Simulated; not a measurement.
# AlN: states at the band edges and the Seebeck coefficient

AlN, hexagonal, space group P6₃mc (No. 186), a = 3.106 Å and c = 4.978 Å. The bands were computed in the unnamed code with r²SCAN on 18 × 18 × 10 k-points. Transport follows from them with one relaxation time τ for all states and with bands that stay as they are when carriers are added. The cell was relaxed with the same functional.

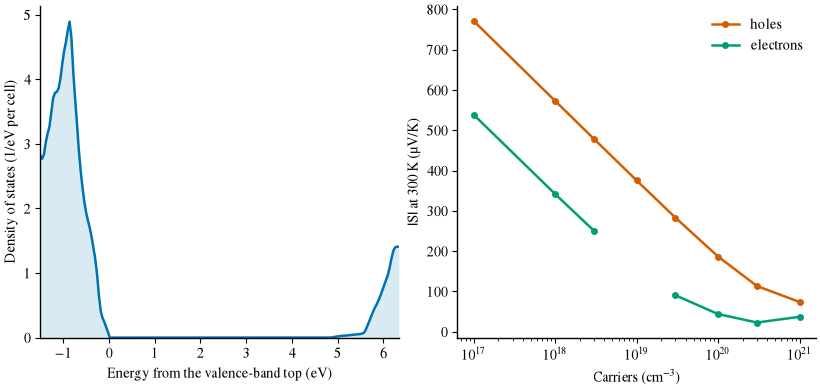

The computed gap is 4.87 eV; gaps from r²SCAN are as a rule too small. Within 0.3 eV of the edges of the gap the cell has 0.14 states below and 0.0060 above, both spins counted. Where an edge holds more states, the same number of carriers leaves the Fermi level further out of the band, so |S| is larger for holes: 187 against 44 µV/K for electrons at 10²⁰ cm⁻³. Points that the mesh of k-points doesn't resolve are missing.

Wall times in the study that this comes from, which may hold more runs than are used here (unnamed code, r2SCAN, AlN, 4 atoms, cutoff 600 eV), all on 4 threads of Intel Xeon at 2.50GHz (Skylake/Cascade Lake), shared host:

| run | k-mesh | dense mesh | runs | wall time |
| --- | --- | --- | --- | --- |
| SCF | 6×6×4 | – | 1 | 3.2 s |
| cell relaxation | 9×9×4 | – | 2 | 7.9 to 23 s each |
| SCF, dense-mesh levels and bands, from a saved state | 9×9×4 | 18×18×10 | 1 | 14 s |
| SCF and states at listed k-points, from a saved state | 9×9×4 | – | 3 | 4.7 to 13 s each |

Each time is that of one step. Some steps read the files of earlier runs, which need not all be listed here.
